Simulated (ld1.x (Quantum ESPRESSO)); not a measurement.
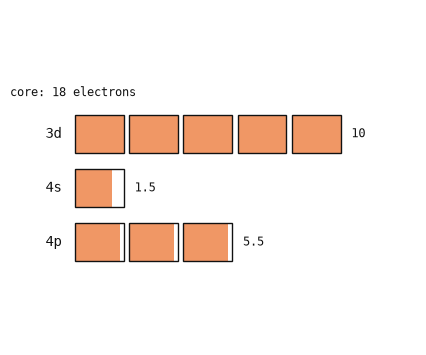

*The valence shells of the reference configuration: a box for each of the 2l + 1 orbitals, shaded by the share of the shell that is filled, with the electron count at the right.*

Pseudopotential generation for Br

System: bromine (Br, Z = 35), core [Ar], reference valence 3d10 4s1.5 4p5.5, valence charge 17.
Method: RRKJ potential, PBE, non-relativistic, made with ld1.x (Quantum ESPRESSO) 7.5.

**The input**
```
 &input
   title='Br', zed=35., rel=0, dft='PBE', iswitch=3,
   config='[Ar] 3d10 4s1.5 4p5.5',
   nld=3, rlderiv=1.95, eminld=-7.0, emaxld=5.0, deld=0.02
 /
 &inputp
   pseudotype=2, tm=.false., lloc=1,
   nlcc=.false.,
   file_pseudopw='Br.UPF', file_wfcaegen='ae.wfc', file_wfcncgen='nc.wfc', file_beta='beta', file_chi='chi'
 /
3
4S  1  0   1.50   0.00  0.55  0.55  0.0
3D  3  2  10.00   0.00  0.65  0.65  0.0
4P  2  1   5.50   0.00  1.80  1.80  0.0
 &test
   configts(1)='3d10 4s1.5 4p5.5'
 /
```

Hardware: 1 CPU thread, shared host.

Run as:
```bash
ld1.x < Br.in > Br.out
```

**The program's output**
```
     Program LD1 v.7.5
     --------------------------- All-electron run ----------------------------

     Br

     atomic number is 35.00
     dft =PBE   lsd =0 sic =0 latt =0  beta=0.20 tr2=1.0E-14
     Exchange-correlation= PBE
                           (   1   4   3   4   0   0   0)
     mesh =1213 r(mesh) =  98.95369 a.u. xmin = -7.00 dx = 0.01250
     1 Ry =  13.60569312 eV

     n l     nl                  e(Ry)          e(Ha)          e(eV)
     1 0     1S 1( 2.00)      -961.9927      -480.9963    -13088.5768
     2 0     2S 1( 2.00)      -123.6481       -61.8240     -1682.3177
     2 1     2P 1( 6.00)      -111.4607       -55.7303     -1516.5000
     3 0     3S 1( 2.00)       -16.9344        -8.4672      -230.4046
     3 1     3P 1( 6.00)       -12.6716        -6.3358      -172.4064
     3 2     3D 1(10.00)        -5.0768        -2.5384       -69.0736
     4 0     4S 1( 1.50)        -1.4545        -0.7273       -19.7897
     4 1     4P 1( 5.50)        -0.6013        -0.3007        -8.1812

     final scf error:  7.1E-15 reached in  38 iterations

     Etot =   -5147.132139 Ry,   -2573.566069 Ha,  -70030.300345 eV

     Ekin =    5144.098863 Ry,    2572.049432 Ha,   69989.030530 eV
     Encl =  -12305.312871 Ry,   -6152.656435 Ha, -167422.310704 eV
     Eh   =    2195.799134 Ry,    1097.899567 Ha,   29875.369182 eV
     Exc  =    -181.717266 Ry,     -90.858633 Ha,   -2472.389353 eV

     normalization and overlap integrals

     s(1S/1S) =  1.000000  <r> =   0.0437  <r2> =    0.0026  r(max) =   0.0289
     s(2S/2S) =  1.000000  <r> =   0.1937  <r2> =    0.0442  r(max) =   0.1624
     s(2P/2P) =  1.000000  <r> =   0.1672  <r2> =    0.0341  r(max) =   0.1297
     s(3S/3S) =  1.000000  <r> =   0.5624  <r2> =    0.3637  r(max) =   0.4939
     s(3P/3P) =  1.000000  <r> =   0.5687  <r2> =    0.3787  r(max) =   0.4878
     s(3D/3D) =  1.000000  <r> =   0.5877  <r2> =    0.4280  r(max) =   0.4305
     s(4S/4S) =  1.000000  <r> =   1.7000  <r2> =    3.3159  r(max) =   1.4472
     s(4P/4P) =  1.000000  <r> =   2.0941  <r2> =    5.1662  r(max) =   1.6606

     ------------------------ End of All-electron run ------------------------

     --------------------- Generating NC pseudopotential ---------------------

      Generating local pot.: lloc=1, matching radius rcloc =   1.8000

      Wfc   4S  rcut= 0.546  Estimated cut-off energy=      455.17 Ry
     l=   0 Node at 0.13128982
      This function has    1 nodes for 0 < r <    0.546

 %%%%%%%%%%%%%%%%%%%%%%%%%%%%%%%%%%%%%%%%%%%%%%%%%%%%%%%%%%%%%%%%%%%%%%%%%%%%%%
     Error in routine compute_phi (1):
     phi has nodes before r_c
 %%%%%%%%%%%%%%%%%%%%%%%%%%%%%%%%%%%%%%%%%%%%%%%%%%%%%%%%%%%%%%%%%%%%%%%%%%%%%%

     stopping ...
```

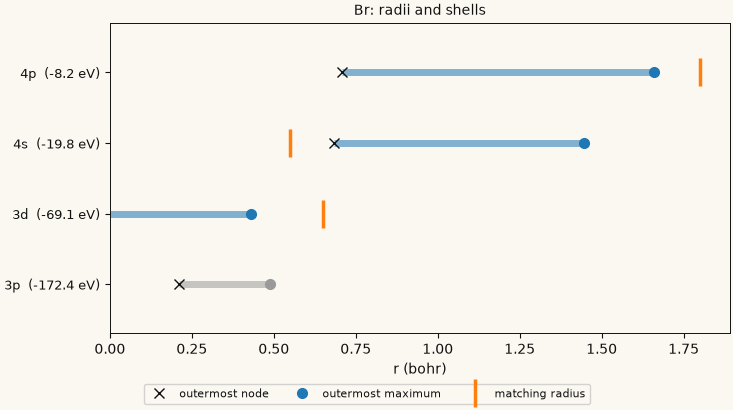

*Outer shells of the all-electron reference atom: each bar runs from the outermost node (or the nucleus) to the outermost maximum of u(r); the tick is the radius chosen for the pseudo-wave. Shells without a tick have no pseudo-wave of their own. Levels, nodes and maxima are from ld1.x, non-relativistic.*

- Radii against the shells: 3d: 0.65 bohr, outside the maximum; 4s: 0.55 bohr, inside the outermost node; 4p: 1.80 bohr, outside the maximum.

**Outcome**

```
quantity                value
 outcome  ended with an error
```

**Diagnosis**

The generator stopped with the message “compute_phi: phi has nodes before r_c”. In words: the RRKJ expansion in Bessel functions gave a pseudo-wave with a node inside its radius. The 4s radius (0.550 bohr) lies inside the outermost all-electron node (0.684 bohr).

The calculation behind this lasted 0.11 s of wall time on one thread (processor not recorded).
